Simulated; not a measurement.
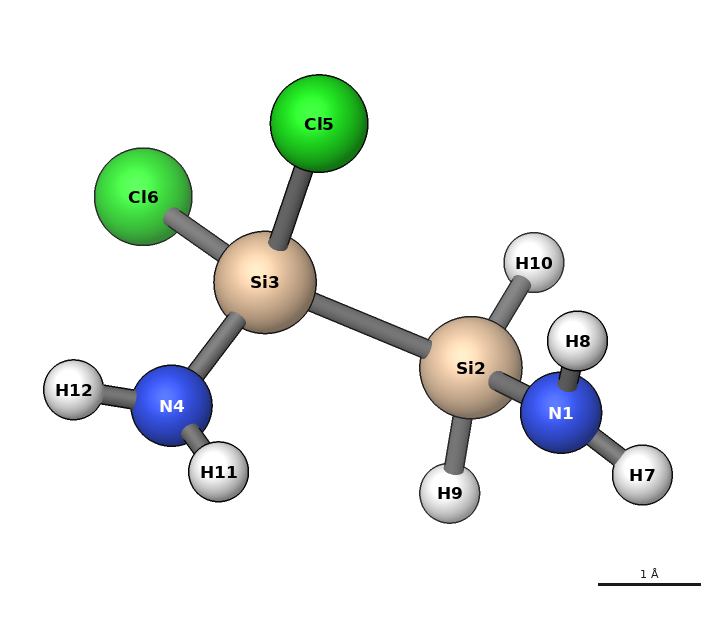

Computed geometry: PBE0-D4/def2-TZVP optimisation. No frequency run is at hand to confirm it as a minimum.

Question: How are the neighbours of atom 2 arranged?

Answer: Si2 has 4 neighbours (N1 at 1.73, Si3 at 2.33, H9 at 1.49, H10 at 1.49 Å); the arrangement is tetrahedral.

Question: Describe the coordination of atom 3.

Answer: Si3 has 4 neighbours (Si2 at 2.33, N4 at 1.70, Cl5 at 2.08, Cl6 at 2.05 Å); the arrangement is tetrahedral.

Question: What is the dihedral angle N1–Si2–Si3–Cl5?

Answer: 57° in size, that is gauche.

The PBE0-D4/def2-TZVP relaxation behind this took 57 s of wall time on one NVIDIA H100 GPU, with 2 threads of AMD EPYC 7R13. Shared host and GPU; development build.
